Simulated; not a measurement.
## From contact to tunnelling in a linear Ca chain

Aim: how does the conductance of a linear Ca chain fall as one bond is opened?

Program: an electronic-structure code. Level of theory: DFT PBE, plane waves, PAW; relaxation of a chain's period, in the first sound run; inputs show where later runs differ. Results are calculated unless marked as measured.

**1. Set-up**

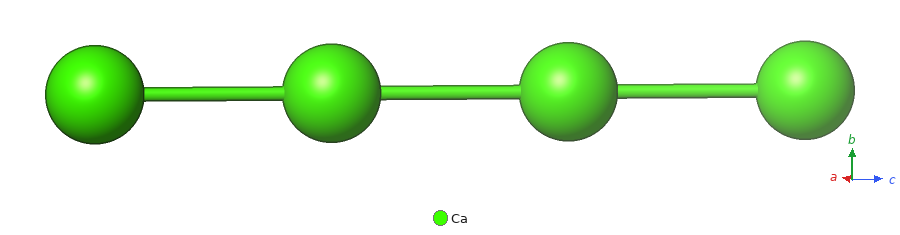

Start, viewed from the side, with the c axis across the page; calcium green. 1×1×3 cells are drawn. Some periodic images of atoms are drawn too.

The cell holds 1 atom: 1 Ca. Cell: a = 12.000 Å, b = 12.000 Å, c = 3.274 Å, α = 90.0°, β = 90.0°, γ = 90.0°. Vacuum lies along a and b. The structure's axis is c.

Coordinates:

```cif
data_structure
_symmetry_space_group_name_H-M 'P 1'
_symmetry_Int_Tables_number 1
_cell_length_a 12.0000
_cell_length_b 12.0000
_cell_length_c 3.2736
_cell_angle_alpha 90.000
_cell_angle_beta 90.000
_cell_angle_gamma 90.000
_cell_volume 471.40
loop_
_atom_site_label
_atom_site_type_symbol
_atom_site_fract_x
_atom_site_fract_y
_atom_site_fract_z
_atom_site_occupancy
Ca1 Ca 0.50000 0.50000 0.00000 1
```

**2. Relaxation of atoms and period**

Band widths follow the bond lengths, so the chain is relaxed first. The atoms and the third cell vector are free; the box across stays fixed as vacuum. Moments are seeded so that a magnetic state can form if it lies lower. A Fermi-Dirac smearing is set since the result may be a metal. The pressure printed is a third of the stress's trace over the whole box, vacuum included; only the stress along the axis is relaxed.

Contents of input.yaml:

```yaml
crystal:
  lattice:
    - [12.0, 0.0, 0.0]
    - [0.0, 12.0, 0.0]
    - [0.0, 0.0, 3.2736]
  atoms:
    - { symbol: Ca, position: [0.5, 0.5, 0.0], spin: 0.5 }
magnetization:
  spin_polarized: true
kpoints:
  mp_grid: { grid: [1, 1, 25] }
scf:
  occupations: { method: fermi_dirac, width: 0.05 }
hamiltonian:
  xc: pbe
relax:
  cell: { fix: [a, b, alpha, beta, gamma] }
  max_steps: 60
```

Command:

```console
> dft run input.yaml --threads 8 --pin off --max-ram 16384MiB --backend cpu --events-out ev --progress --plain --runs-dir out
```

Numbers of over 12 decimals in the logs are rounded to 6 here.

The program printed:

```text
Engine: dft, aarch64-unknown-linux-gnu
Pseudopotentials: kind: paw
Pseudopotential: Ca, paw, valence charge 10, recommended cutoff 420 eV (normal), Ca.paw
Functional definition: PBE
  parameter kappa = 0.804
  parameter beta = 0.066725
  exchange = pbe_x(kappa = kappa, mu = beta*pi^2/3)
  correlation = pbe_c(beta = beta)
Crystal: 1 atoms, lattice volume = 471.398 Å³
Basis set: ecut = 420 eV, 9267 PW (Γ), exchange–correlation on 162×162×48 points (8 copies of the dense FFT grid, shifted against one another)
Bands: 10, of which v1, the nominal top of the filled ones, is band 5 counted from 1 (4 counted from 0)
Symmetry: 16 space group operations
Space group: P4/mmm (ITA 123), of the structure as read, at distance tolerance 7.8e-5 Å
Magnetic group: BNS 123.339 (UNI 999), of the structure as read, at distance tolerance 7.8e-5 Å
k-points: 13 of 25
Non-local potential: Ca, projectors of the file, l = 0: 3, l = 1: 2, l = 2: 2
PAW form: soft (Blöchl's): semilocal exchange-correlation on the pseudo side does not see the compensation charge
PAW one-centre angular grid: Ca, 110 points (default); XC on 64 Gauss nodes
Initial density: superposition of atomic densities (neutral atoms: chi_scale 0, normalization atom)
Starting moments: Σ|m| = 0.5 μB on 1 of 1 site
Initial wavefunctions: pseudopotential atomic-orbital guess
Functional: x = pbe(κ = 0.804, μ = 0.219515), c = pbe(β = 0.066725)
SCF iter   1: F=—  HF=-1815.257736 eV  |F-HF|=—  |Δ(HF+E_count)|=         —  Δρ=6.11e-3 (↑4.69e-3 ↓6.11e-3)  dr2=1.03e0  dr2_m=5.66e-2  M=0.477 μB ∫|m|=0.477 μB  β_m=0.30  ethr=3.10e-3  ⟨swp⟩=9.7  Hψ=2704  notcnv=0
preconditioner: auto → LDOS  [metal: Δε(μ)=0.063 eV  Ē_g=2.104 eV  σ=0.050 eV  W_gap=0.30  n_scr=20 (ndim 8)  ℏωp=2.4 eV  f_vac=0.716  D(μ)=3.46/eV (n_scr^D=12)]
spin=Collinear: LDOS preconditioning applied to the charge; magnetization (m = ρ↑ − ρ↓) channel mixes plain (no charge-response kernel on spin).
SCF iter   2: F=—  HF=-1815.181151 eV  |F-HF|=—  |Δ(HF+E_count)|=   7.66e-2  Δρ=4.61e-3 (↑3.67e-3 ↓4.61e-3)  dr2=6.86e-1  dr2_m=3.03e-2  M=0.479 μB ∫|m|=0.479 μB  β_m=0.30  ethr=3.10e-3  ⟨swp⟩=1.7  Hψ=506  notcnv=0
SCF iter   3: F=—  HF=-1814.971707 eV  |F-HF|=—  |Δ(HF+E_count)|=   2.09e-1  Δρ=2.63e-3 (↑2.55e-3 ↓2.63e-3)  dr2=3.69e-2  dr2_m=2.15e-2  M=0.460 μB ∫|m|=0.461 μB  β_m=0.30  ethr=3.10e-3  ⟨swp⟩=2.9  Hψ=456  notcnv=0
SCF iter   4: F=—  HF=-1815.018487 eV  |F-HF|=—  |Δ(HF+E_count)|=   4.68e-2  Δρ=1.84e-3 (↑1.72e-3 ↓1.84e-3)  dr2=1.64e-2  dr2_m=1.15e-2  M=0.464 μB ∫|m|=0.465 μB  β_m=0.30  ethr=3.69e-4  ⟨swp⟩=2.0  Hψ=433  notcnv=0
SCF iter   5: F=—  HF=-1815.031874 eV  |F-HF|=—  |Δ(HF+E_count)|=   1.34e-2  Δρ=1.31e-3 (↑1.27e-3 ↓1.31e-3)  dr2=1.03e-3  dr2_m=6.91e-3  M=0.461 μB ∫|m|=0.462 μB  β_m=0.30  ethr=1.64e-4  ⟨swp⟩=2.9  Hψ=447  notcnv=0
SCF iter   6: F=—  HF=-1815.036464 eV  |F-HF|=—  |Δ(HF+E_count)|=   4.59e-3  Δρ=9.31e-4 (↑8.41e-4 ↓9.31e-4)  dr2=6.31e-4  dr2_m=3.32e-3  M=0.468 μB ∫|m|=0.468 μB  β_m=1.00  ethr=1.03e-5  ⟨swp⟩=2.1  Hψ=369  notcnv=0
SCF iter   7: F=—  HF=-1815.040513 eV  |F-HF|=—  |Δ(HF+E_count)|=   4.05e-3  Δρ=1.01e-4 (↑1.01e-4 ↓9.59e-5)  dr2=3.73e-5  dr2_m=2.02e-5  M=0.475 μB ∫|m|=0.476 μB  β_m=0.30  ethr=6.31e-6  ⟨swp⟩=2.6  Hψ=517  notcnv=0
SCF iter   8: F=—  HF=-1815.040787 eV  |F-HF|=—  |Δ(HF+E_count)|=   2.74e-4  Δρ=6.19e-5 (↑6.15e-5 ↓6.19e-5)  dr2=1.39e-5  dr2_m=1.14e-5  M=0.476 μB ∫|m|=0.476 μB  β_m=1.00  ethr=3.73e-7  ⟨swp⟩=2.9  Hψ=426  notcnv=0
SCF iter   9: F=—  HF=-1815.040922 eV  |F-HF|=—  |Δ(HF+E_count)|=   1.35e-4  Δρ=1.82e-5 (↑1.07e-5 ↓1.82e-5)  dr2=1.41e-6  dr2_m=5.68e-7  M=0.477 μB ∫|m|=0.478 μB  β_m=0.30  ethr=1.39e-7  ⟨swp⟩=2.6  Hψ=444  notcnv=0
SCF iter  10: F=—  HF=-1815.040934 eV  |F-HF|=—  |Δ(HF+E_count)|=   1.18e-5  Δρ=1.53e-5 (↑9.97e-6 ↓1.53e-5)  dr2=8.77e-7  dr2_m=5.02e-7  M=0.477 μB ∫|m|=0.478 μB  β_m=0.30  ethr=1.41e-8  ⟨swp⟩=2.4  Hψ=414  notcnv=0
Mixer restart at iter 10: flushing history
spin-set hold released at iteration 10 (site moments contracting): the magnetisation degrees of freedom join the quasi-Newton model from the next iteration; the mixer history was flushed
SCF iter  11: F=—  HF=-1815.040941 eV  |F-HF|=—  |Δ(HF+E_count)|=   6.83e-6  Δρ=1.22e-5 (↑9.53e-6 ↓1.22e-5)  dr2=8.61e-7  dr2_m=3.85e-7  M=0.477 μB ∫|m|=0.478 μB  β_m=0.65  ethr=8.77e-9  ⟨swp⟩=2.5  Hψ=406  notcnv=0
SCF iter  12: F=—  HF=-1815.040954 eV  |F-HF|=—  |Δ(HF+E_count)|=   1.30e-5  Δρ=3.86e-6 (↑3.86e-6 ↓3.54e-6)  dr2=5.36e-7  dr2_m=2.68e-8  M=0.477 μB ∫|m|=0.478 μB  β_m=0.82  ethr=8.61e-9  ⟨swp⟩=2.2  Hψ=456  notcnv=0
SCF iter  13: F=—  HF=-1815.040954 eV  |F-HF|=—  |Δ(HF+E_count)|=   2.74e-7  Δρ=2.07e-6 (↑1.16e-6 ↓2.07e-6)  dr2=1.09e-7  dr2_m=6.05e-9  M=0.477 μB ∫|m|=0.478 μB  β_m=0.91  ethr=5.36e-9  ⟨swp⟩=1.7  Hψ=285  notcnv=0
SCF iter  14: F=—  HF=-1815.040954 eV  |F-HF|=—  |Δ(HF+E_count)|=   1.67e-7  Δρ=8.51e-7 (↑8.51e-7 ↓6.16e-7)  dr2=1.57e-9  dr2_m=2.12e-9  M=0.477 μB ∫|m|=0.478 μB  β_m=0.96  ethr=1.00e-9  ⟨swp⟩=3.8  Hψ=663  notcnv=0
SCF iter  15: F=—  HF=-1815.040954 eV  |F-HF|=—  |Δ(HF+E_count)|=   1.79e-8  Δρ=3.42e-7 (↑3.42e-7 ↓2.32e-7)  dr2=6.27e-10  dr2_m=2.99e-10  M=0.477 μB ∫|m|=0.478 μB  β_m=0.98  ethr=1.57e-11  ⟨swp⟩=3.5  Hψ=623  notcnv=0
SCF iter  16: F=-1815.040954 eV  HF=-1815.040954 eV  |F-HF|=1.03e-10  |Δ(HF+E_count)|=   3.19e-9  Δρ=7.70e-8 (↑6.33e-8 ↓7.70e-8)  dr2=3.25e-11  dr2_m=1.61e-11  M=0.477 μB ∫|m|=0.478 μB  ethr=6.27e-12  ⟨swp⟩=3.0  Hψ=534  notcnv=0
SCF 1 converged in 16 iterations: F = -1815.040954 eV  dr2 = 3.25e-11
  greatest PAW one-centre occupation: 0.996 electrons in one spin orbital (limit 2), on the Ca atom at site 0 (counted from 0), in its partial waves of l = 0
relax step   1: F+E_penalty+E_count = -1815.04095427 eV  Δ(F+E_penalty+E_count) = +0.000e0 eV  max|allowed force component| = 0.000e0 eV/Å  Δτ_max = 0.0000 Å  P = +0.307 GPa  Ω = 471.398 Å³  fix = [a, b, alpha, beta, gamma]  reactions: a -0.003, b -0.003 GPa  (16 SCF iters, dr2 threshold 1.00e-7 eV, accepted)
Crystal: 1 atoms, lattice volume = 484.378 Å³
Basis set: ecut = 420 eV, 9451 PW (Γ), exchange–correlation on 162×162×48 points (8 copies of the dense FFT grid, shifted against one another)
Initial density: handed on by an earlier stage of this run
Starting moments: Σ|m| = 0.5 μB on 1 of 1 site; this step starts from the density that it was given
Initial wavefunctions: those handed on with the density
iter 1 solved again at ethr=8.10e-5 eV; its pass at ethr=3.10e-3 eV (dr2=8.10e-3 eV) is discarded
[...]
SCF iter  10: F=-1815.197635 eV  HF=-1815.197635 eV  |F-HF|=4.52e-11  |Δ(HF+E_count)|=   1.11e-9  Δρ=7.07e-8 (↑7.07e-8 ↓4.25e-8)  dr2=5.01e-11  dr2_m=8.57e-12  M=0.301 μB ∫|m|=0.302 μB  ethr=1.19e-12  ⟨swp⟩=1.0  Hψ=862  notcnv=0
SCF 3 converged in 10 iterations: F = -1815.197635 eV  dr2 = 5.01e-11
relax step   3: F+E_penalty+E_count = -1815.19763492 eV  Δ(F+E_penalty+E_count) = -9.012e-2 eV  max|allowed force component| = 0.000e0 eV/Å  Δτ_max = 0.0000 Å  P = +0.165 GPa  Ω = 507.359 Å³  energy of the carried Pulay correction = -1.137e-4 eV  fix = [a, b, alpha, beta, gamma]  reactions: a -0.003, b -0.003 GPa  (10 SCF iters, dr2 threshold 1.00e-7 eV, accepted)
[...]
relax step   4: F+E_penalty+E_count = -1815.25489180 eV  Δ(F+E_penalty+E_count) = -5.726e-2 eV  max|allowed force component| = 0.000e0 eV/Å  Δτ_max = 0.0000 Å  P = +0.090 GPa  Ω = 530.929 Å³  energy of the carried Pulay correction = -1.829e-4 eV  fix = [a, b, alpha, beta, gamma]  reactions: a -0.003, b -0.003 GPa  (11 SCF iters, dr2 threshold 1.00e-7 eV, accepted)
[...]
relax step   5: F+E_penalty+E_count = -1815.27993834 eV  Δ(F+E_penalty+E_count) = -2.505e-2 eV  max|allowed force component| = 0.000e0 eV/Å  Δτ_max = 0.0000 Å  P = +0.025 GPa  Ω = 554.499 Å³  energy of the carried Pulay correction = -2.483e-4 eV  fix = [a, b, alpha, beta, gamma]  reactions: a -0.004, b -0.004 GPa  (13 SCF iters, dr2 threshold 1.00e-7 eV, accepted)
[...]
relax step   6: F+E_penalty+E_count = -1815.28324228 eV  Δ(F+E_penalty+E_count) = -3.304e-3 eV  max|allowed force component| = 0.000e0 eV/Å  Δτ_max = 0.0000 Å  P = +0.004 GPa  Ω = 564.572 Å³  energy of the carried Pulay correction = -2.751e-4 eV  fix = [a, b, alpha, beta, gamma]  reactions: a -0.005, b -0.005 GPa  (11 SCF iters, dr2 threshold 1.76e-8 eV, accepted)
[...]
relax step   7: F+E_penalty+E_count = -1815.28350526 eV  Δ(F+E_penalty+E_count) = -2.630e-4 eV  max|allowed force component| = 0.000e0 eV/Å  Δτ_max = 0.0000 Å  P = -0.003 GPa  Ω = 568.328 Å³  energy of the carried Pulay correction = -2.850e-4 eV  fix = [a, b, alpha, beta, gamma]  reactions: a -0.005, b -0.005 GPa  (10 SCF iters, accepted)
Basis set: ecut = 420 eV, 11141 PW (Γ), exchange–correlation on 162×162×54 points (8 copies of the dense FFT grid, shifted against one another)
Initial wavefunctions: pseudopotential atomic-orbital guess (no wavefunctions were taken with the density)
iter 1 solved again at ethr=2.85e-6 eV; its pass at ethr=3.10e-3 eV (dr2=2.85e-4 eV) is discarded
SCF iter   1: F=—  HF=-1815.286136 eV  |F-HF|=—  |Δ(HF+E_count)|=         —  Δρ=4.00e-5 (↑4.00e-5 ↓4.00e-5)  dr2=8.83e-6  dr2_m=2.90e-12  M=-0.000 μB ∫|m|=0.000 μB  β_m=0.30  ethr=2.85e-6  ⟨swp⟩=3.2  Hψ=3486  notcnv=0
preconditioner: auto → Resta (q_TF=auto, 1.391 Å⁻¹)  ε∞=2.3  [insulator: Δε(μ)=0.198 eV  Ē_g=1.961 eV  σ=0.050 eV  W_gap=0.66  n_scr=20 (ndim 8)  ℏωp=2.2 eV  f_vac=0.733  D(μ)=1.62/eV (n_scr^D=4)  ε∞_Penn≈2.3  vacuum switching on, ρ_ref=2.8e-4 e/Å³]
spin=Collinear: Resta preconditioning applied to the charge; magnetization (m = ρ↑ − ρ↓) channel mixes plain (no charge-response kernel on spin).
SCF iter   2: F=—  HF=-1815.286142 eV  |F-HF|=—  |Δ(HF+E_count)|=   5.71e-6  Δρ=2.78e-5 (↑2.78e-5 ↓2.78e-5)  dr2=3.93e-6  dr2_m=1.74e-12  M=-0.000 μB ∫|m|=0.000 μB  β_m=0.59  ethr=8.83e-8  ⟨swp⟩=1.5  Hψ=289  notcnv=0
SCF iter   3: F=—  HF=-1815.286151 eV  |F-HF|=—  |Δ(HF+E_count)|=   8.82e-6  Δρ=2.79e-6 (↑2.79e-6 ↓2.79e-6)  dr2=4.78e-8  dr2_m=1.85e-12  M=-0.000 μB ∫|m|=0.000 μB  β_m=0.65  ethr=3.93e-8  ⟨swp⟩=2.8  Hψ=443  notcnv=0
SCF iter   4: F=—  HF=-1815.286228 eV  |F-HF|=—  |Δ(HF+E_count)|=   7.75e-5  Δρ=5.46e-7 (↑5.42e-7 ↓5.46e-7)  dr2=8.08e-9  dr2_m=1.06e-12  M=-0.000 μB ∫|m|=0.000 μB  β_m=0.81  ethr=4.78e-10  ⟨swp⟩=2.3  Hψ=358  notcnv=0
SCF iter   5: F=—  HF=-1815.286228 eV  |F-HF|=—  |Δ(HF+E_count)|=   9.64e-9  Δρ=1.82e-7 (↑1.69e-7 ↓1.82e-7)  dr2=1.03e-9  dr2_m=6.88e-13  M=-0.000 μB ∫|m|=0.000 μB  β_m=0.90  ethr=8.08e-11  ⟨swp⟩=2.1  Hψ=319  notcnv=0
SCF iter   6: F=—  HF=-1815.286228 eV  |F-HF|=—  |Δ(HF+E_count)|=  9.44e-10  Δρ=2.26e-8 (↑1.66e-8 ↓2.26e-8)  dr2=1.17e-11  dr2_m=5.15e-13  M=-0.000 μB ∫|m|=0.000 μB  β_m=0.95  ethr=1.03e-11  ⟨swp⟩=2.2  Hψ=355  notcnv=0
SCF iter   7: F=-1815.286228 eV  HF=-1815.286228 eV  |F-HF|=2.06e-10  |Δ(HF+E_count)|=   4.32e-7  Δρ=1.57e-8 (↑1.43e-8 ↓1.57e-8)  dr2=3.71e-12  dr2_m=4.30e-13  M=-0.000 μB ∫|m|=0.000 μB  ethr=1.00e-12  ⟨swp⟩=8.5  Hψ=1196  notcnv=0
the starting moments were not kept: the SCF closed with an absolute magnetisation of 4.0e-5 μB, where they sum to 0.5 μB in size (1 site). That is at most 0.1 of that sum.
SCF 8 converged in 7 iterations: F = -1815.286228 eV  dr2 = 3.71e-12
relax step   8: F+E_penalty+E_count = -1815.28622790 eV  Δ(F+E_penalty+E_count) = -2.723e-3 eV  max|allowed force component| = 0.000e0 eV/Å  Δτ_max = 0.0000 Å  P = +0.005 GPa  Ω = 568.328 Å³  fix = [a, b, alpha, beta, gamma]  reactions: a -0.004, b -0.004 GPa  stress off target by 2.31e-2 GPa on what of the cell is left free  SCF on the basis re-selected at this cell (its energy is not comparable with the rows above)  (7 SCF iters)
basis re-selected at this cell: Δ(F+E_penalty+E_count) = -2.723e-3 eV, ΔP = +0.008 GPa vs the last step (what re-selecting the basis moved, of the pressure what is left beyond the Pulay correction that the steps carried, after the strain that the cell walked since its last selection, with what the two solves' SCF thresholds leave and, on support functions, any second-order correction that the steps lacked; it is no measure of the basis error at this ecutwfc). The dense FFT grid was sized anew with the basis: this SCF ran on 81×81×27 points, the steps before it on 81×81×24, so part of this shift can come from that change (see relax.cell in the input reference). [rest of the remark cut]
SCF converged after 7 iterations
Magnetization: -0.0000 μB (5.0000 up, 5.0000 down)
Absolute magnetization: 0.0000 μB (∫|ρ↑−ρ↓|, with the PAW one-centre terms)
Spin contamination: 0.0000 ħ² per cell (⟨S²⟩ above its minimum at these occupations)
Per-site moments (μB) at R_I (Å): [(-1.518654663296339e-6, 1.628024)]
Free energy (F): -1815.286228 eV
Harris-Foulkes:  -1815.286228 eV  (|F-HF|=2.06e-10)
Internal energy: -1815.269435 eV  (E = F + TS)
E sigma→0 (E₀):  -1815.277832 eV
Entropy (-TS):   -0.016792 eV (-16.792 meV/atom)
Fermi energy:    -1.581488 eV
--- Per-component energies (eV) ---
  E_band       = -257.791798
  E_kinetic    = 271.992686
  E_local      = -1726.215175  (includes V_loc(G=0)·N_el)
  E_nonlocal   = 63.692948
  E_hartree    = 681.773778
  E_xc         = -133.703720
  E_vxc        = -166.431206  (∫ρ·V_xc dr)
  E_paw        = -858.084940  (= ΣΔE_a)
  E_vpaw       = -64.378529  (= ΣTr[D̂ρ^β])
  E_aug_tail   = -0.000006  (compensation charges beyond the density's cutoff)
  E_ewald      = -114.725007
  E_smearing   = -0.016792  (= −TS)
  E_closure    = 0.000000  (closes the sum)
  Σ components = -1815.286228   (vs F -1815.286228, Δ=0.00e0)
--- Forces (eV/Å), atoms counted from 1 ---
  atom   1  Ca     0.00000000    -0.00000000     0.00000000
  max |Σ_I F_I| component: 1.14e-28 eV/Å
--- Stress (GPa, compression-positive) ---
       -0.003644       0.000000       0.000000
        0.000000      -0.003644       0.000000
        0.000000       0.000000       0.023077
  P = ⅓ Tr σ = 0.0053 GPa (0.053 kbar)
--- Relaxed structure (7 steps of the walk, 7 accepted, 1 SCFs on fresh bases) ---
  F+E_penalty+E_count = -1815.28622790 eV   max|allowed force component| = 0.000e0 eV/Å   (the final SCF, on the basis selected at the relaxed cell)
  cell:  # Å, volume = 568.3284 Å³
    - [12.0, 0.0, 0.0]
    - [0.0, 12.0, 0.0]
    - [0.0, 0.0, 3.946725]
  atoms:
    - { symbol: Ca, position: [0.5, 0.5, 0.0] }
```

Elapsed: 15 s, on 8 threads of Arm Neoverse V1, shared host; peak memory 0.81 GiB.

Step by step:

| step | energy less that of the first step (eV) | largest force component (eV/Å) | pressure (GPa) | volume (Å³) |
| --- | --- | --- | --- | --- |
| 1 | 0.0000 | 0.0000 | 0.31 | 471.40 |
| 2 | -0.0666 | 0.0000 | 0.25 | 484.38 |
| 3 | -0.1567 | 0.0000 | 0.16 | 507.36 |
| 4 | -0.2139 | 0.0000 | 0.09 | 530.93 |
| 5 | -0.2390 | 0.0000 | 0.03 | 554.50 |
| 6 | -0.2423 | 0.0000 | 0.00 | 564.57 |
| 7 | -0.2426 | 0.0000 | 0.00 | 568.33 |
| 8* | -0.2453 | 0.0000 | 0.01 | 568.33 |

Relaxation steps marked * repeat the geometry before them on a plane-wave basis chosen anew for their cell, so energy and pressure can jump there.

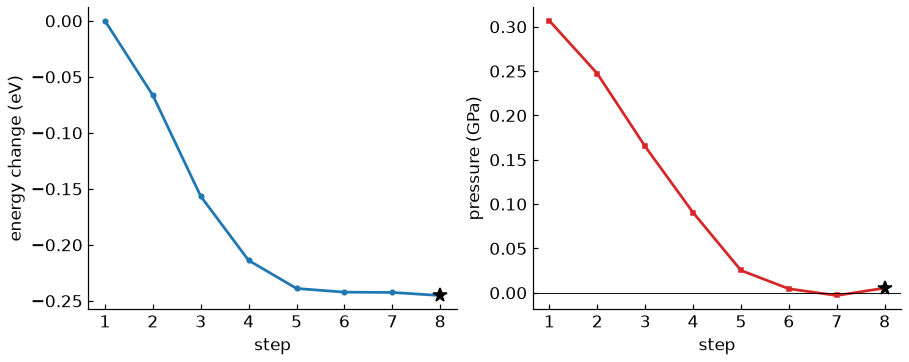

Energy and pressure along the relaxation. Stars mark steps on a basis chosen anew.

```
cell as run  before  after   change
      c (Å)   3.274  3.947  +20.6 %
```

The relaxed structure:

```xyz
1
Lattice="12.0000 0.0000 0.0000 0.0000 12.0000 0.0000 0.0000 0.0000 3.9467" Properties=species:S:1:pos:R:3
Ca    6.0000    6.0000    0.0000
```

Numbers from this step:

* energy at zero smearing: -1815.2778 eV
* cell length along the wire: 3.947 Å

The cell's length comes to 3.947 Å with no moment. That is +21 % against the start, more than a small adjustment.

The cell grew by 20.6 % in its periodic edges.

[end of part 1 of 4]

[Logs are printed without paths, hosts, clocks, repeated set-up lines and the standing remarks that a program may print on its own settings, such as how far it seeks lower states.]

[Hosts, paths, dates, database ids (printed as entryN), source tags and the programs' standing remarks are cut or masked in the printed files.]
